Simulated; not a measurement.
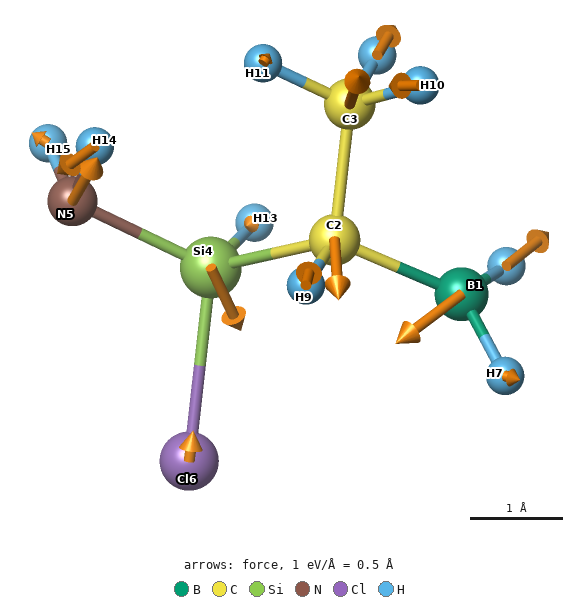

Starting geometry of C2H9BClNSi with the computed forces as orange arrows. The picture is a ball-and-stick view, seen at a tilt.

The run was meant to prepare an end point of a later path (inversion) calculation, from a guessed geometry; whether the relaxed structure still is that end point isn't judged here.

Method: RKS PBE/def2-SVP.

Input file:
```yaml
crystal:
  periodic: [false, false, false]
  atoms:
    - { symbol: B, position_ang: [-1.3574, -0.5102, 1.4469] }
    - { symbol: C, position_ang: [-0.0473, -0.0513, 0.7192] }
    - { symbol: C, position_ang: [0.8857, -1.2332, 0.6438] }
    - { symbol: Si, position_ang: [-0.3448, 0.6044, -1.0074] }
    - { symbol: "N", position_ang: [1.1094, 1.0351, -1.8405] }
    - { symbol: Cl, position_ang: [-1.6602, 2.2939, -0.8845] }
    - { symbol: H, position_ang: [-1.7202, 0.0857, 2.4279] }
    - { symbol: H, position_ang: [-2.041, -1.3067, 0.9745] }
    - { symbol: H, position_ang: [0.4319, 0.7881, 1.3448] }
    - { symbol: H, position_ang: [1.1471, -1.5997, 1.7059] }
    - { symbol: H, position_ang: [1.8662, -0.9238, 0.2097] }
    - { symbol: H, position_ang: [0.5037, -2.0616, 0.0817] }
    - { symbol: H, position_ang: [-1.1444, -0.4294, -1.7962] }
    - { symbol: H, position_ang: [1.87884, 0.67109, -1.19761] }
    - { symbol: H, position_ang: [1.14614, 0.48889, -2.70452] }
basis:
  gaussian: { orbitals: def2-SVP }
hamiltonian:
  xc: pbe
relax:
  f_tol: 0.015
  max_steps: 40
```

Launched with:
```bash
dft run input.yaml --threads 2 --pin off --max-ram 3072MiB --backend cpu --events-out ev --progress --plain --runs-dir out
```

What follows when this structure is relaxed?

Answer. It isn't relaxed: the largest force vector, on C3, is 2.63 eV/Å. The final displacements have little in common with the starting forces (cosine between the two patterns 0.15). Over 27 accepted moves (29 points after the start) the energy falls by 61.0 kJ/mol. The largest force component goes from 2 to 0.006 eV/Å. The line search rejected the trial steps at points 17, 19 of the run, counted from 0. The forces were under the threshold at step 11 (counted from 0), but the run went on from there. H14 moves most after the best rigid fit: 1.08 Å. By element the largest moves are H 1.08 Å, Cl 0.51 Å, C 0.30 Å, B 0.29 Å, Si 0.21 Å, N 0.17 Å. Near-neighbour distances that change, for instance: B1–H8 1.151 → 1.221 Å, N5–H14 1.067 → 1.024 Å, C2–C3 1.508 → 1.546 Å, C3–H12 1.072 → 1.109 Å. Among the angles between lasting bonds that change: Si4–N5–H14 103.4° → 119.6°, Si4–N5–H15 107.7° → 118.4°, B1–C2–C3 108.1° → 117.9°. Among other motions, groups turn about C2–Si4 by about 20°, B1–C2 by about 20°.

Timing: the PBE/def2-SVP relaxation behind this (15 atoms in its input) took 1.9 min of wall time on 2 threads of Arm Neoverse V1, with a peak memory of 0.19 GiB. The host was shared with other jobs. The program was a development build.
